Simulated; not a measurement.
# Ti3O2: one candidate structure

Where does Ti3O2 go from the start given, anti-tetradymite type (R-3m, No. 166)?

Method: DFT PBE, scalar-relativistic, plane waves, PAW.

### Step 1. Starting point

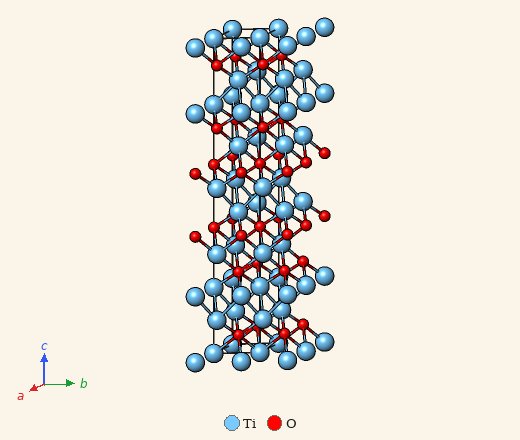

The starting structure, seen slightly off an axis (titanium blue, oxygen red). 2×2×1 cells are drawn. Atoms on the faces are drawn again on the opposite ones. The cell drawn here is the conventional one.

As a file:

```cif
data_structure
_symmetry_space_group_name_H-M 'P 1'
_symmetry_Int_Tables_number 1
_cell_length_a 7.2570
_cell_length_b 7.2570
_cell_length_c 7.2570
_cell_angle_alpha 24.166
_cell_angle_beta 24.166
_cell_angle_gamma 24.166
_cell_volume 56.29
loop_
_atom_site_label
_atom_site_type_symbol
_atom_site_fract_x
_atom_site_fract_y
_atom_site_fract_z
_atom_site_occupancy
Ti1 Ti 0.00000 0.00000 0.00000 1
Ti2 Ti 0.20950 0.20950 0.20950 1
Ti3 Ti 0.79050 0.79050 0.79050 1
O1 O 0.40000 0.40000 0.40000 1
O2 O 0.60000 0.60000 0.60000 1
```

### Step 2. Probe: one point at the start

input.yaml reads:

```yaml
crystal:
  lattice:
    - [1.5191006403, 0.8770531636, 7.0418020403]
    - [-1.5191006403, 0.8770531636, 7.0418020403]
    - [0.0, -1.7541063272, 7.0418020403]
  atoms:
    - { symbol: Ti, position: [0.0, 0.0, 0.0], spin: 1.0 }
    - { symbol: Ti, position: [0.2095, 0.2095, 0.2095], spin: 1.0 }
    - { symbol: Ti, position: [0.7905, 0.7905, 0.7905], spin: 1.0 }
    - { symbol: O, position: [0.4, 0.4, 0.4] }
    - { symbol: O, position: [0.6, 0.6, 0.6] }
basis:
  ecutwfc: 420
kpoints:
  mp_grid: { grid: [6, 6, 6] }
hamiltonian:
  xc: pbe
scf:
  occupations: { method: gaussian, width: 0.1 }
  lower_state_search: "off"
output:
  forces: true
  stress: true
  eigenvalues: true
  populations: true
magnetization:
  spin_polarized: true
```

Run with:

```console
dft run input.yaml --threads 1 --pin off --max-ram 2560MiB --backend cpu --events-out ev --progress --plain --runs-dir out
```

What it wrote, cut to the lines that bear on the results:

```text
Warning: RAYON_NUM_THREADS=1 ignored (pool sized by the plan → 1); use --threads N
[...]
Pseudopotentials: kind: paw
Pseudopotential: Ti, paw, valence charge 12, recommended cutoff 420 eV (normal), Ti.paw
Pseudopotential: O, paw, valence charge 6, recommended cutoff 420 eV (normal), O.paw
Functional definition: PBE
[...]
Crystal: 5 atoms, lattice volume = 56.292 Å³
Basis set: ecut = 420 eV, 1097 PW (Γ), FFT grids on a1−a3, a2−a3, a3, exchange–correlation on 48×48×100 points (8 copies of the dense FFT grid, shifted against one another)
Bands: 31, of which v1, the nominal top of the filled ones, is band 24 counted from 1 (23 counted from 0)
Symmetry: 12 space group operations
Space group: R-3m (ITA 166), of the structure as read, at distance tolerance 3.8e-5 Å
Magnetic group: BNS 166.97 (UNI 1327), of the structure as read, at distance tolerance 3.8e-5 Å
[...]
WARN: the starting moments were not kept: the SCF closed with an absolute magnetisation of 1.0e-5 μB, where they sum to 3 μB in size (3 sites). That is at most 0.1 of that sum. Measured as dr2_m measures the in/out step, that magnetisation stands 2.9e-11 eV from none, at or under the [...]
E sigma→0 (E₀):  -8637.648179 eV
Entropy (-TS):   -0.016750 eV (-3.350 meV/atom)
Fermi energy:    15.781372 eV
[...]
--- Forces (eV/Å), atoms counted from 1 ---
  atom   1  Ti    -0.00000000     0.00000000    -0.00000000
  atom   2  Ti     0.00000000    -0.00000000     4.51762985
  atom   3  Ti    -0.00000000     0.00000000    -4.51762985
  atom   4  O     -0.00000000     0.00000000    -1.47403779
  atom   5  O      0.00000000    -0.00000000     1.47403779
[...]
--- Stress (GPa, compression-positive) ---
       -6.805345       0.000000       0.000000
        0.000000      -6.805345      -0.000000
        0.000000      -0.000000      27.701285
  P = ⅓ Tr σ = 4.6969 GPa (46.969 kbar)
--- Band table (eV; the first three rows and the last of 64) ---
[...]
--- Löwdin populations: 5 sites ---
  site symbol       q [e]    m [muB]
     0     Ti     11.2179    -0.0000
     1     Ti     11.5110    -0.0000
     2     Ti     11.5110    -0.0000
     3      O      6.7224    -0.0000
     4      O      6.7224    -0.0000
  spilling = 0.006570 (of n_electrons = 48.000000)
```

Run time: 14 s. Hardware: 1 thread of Intel Xeon Platinum 8488C (Sapphire Rapids), shared host; peak memory 0.43 GiB.

By site:

| atom | Löwdin electrons |
| --- | --- |
| Ti1 | 11.22 |
| Ti2 | 11.51 |
| Ti3 | 11.51 |
| O4 | 6.72 |
| O5 | 6.72 |

The Löwdin counts miss 0.32 of the 48 electrons, which the atomic orbitals do not span, so they are no charges.

Read-out: pressure 4.7 GPa, largest force 4.52 eV/Å, gap on this mesh none (metal). With stress or forces this large, a rough relaxation on a coarse mesh goes ahead of the careful one.

(Continued in part 2 of 3.)
